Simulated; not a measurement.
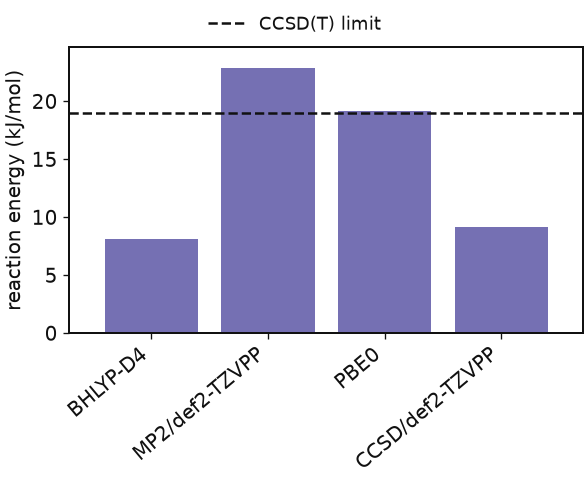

Electronic reaction energy of C₂H₇B₂N (BC1BNC1) + H₂ ([H][H]) → C₂H₆BN (B1CCN1) + BH₃ (B) (SMILES in brackets) at several levels (functionals in def2-TZVPP unless a basis is named), isolated molecules at PBE0-D4 triple-zeta geometries, minima by their frequencies, no zero-point or thermal terms. The line is frozen-core CCSD(T) at the basis limit (MP2 extrapolated from triple and quadruple zeta, plus CCSD(T) less MP2 in a smaller set). No dispersion term is added to PBE0. The distance of MP2/def2-TZVPP and CCSD/def2-TZVPP to the limit includes basis error.

Q: What range do the values span, the line included?

A: From 8.1 kJ/mol (BHLYP-D4) to 22.8 kJ/mol (MP2/def2-TZVPP).

Q: What do zero-point energy and temperature add?

A: Zero-point change 13.3 kJ/mol; at 298.15 K and 1 bar the CCSD(T) limit plus thermal terms gives an enthalpy of reaction of 29.9 and a free energy of 21.9 kJ/mol (harmonic PBE0-D4 modes, ideal gas).
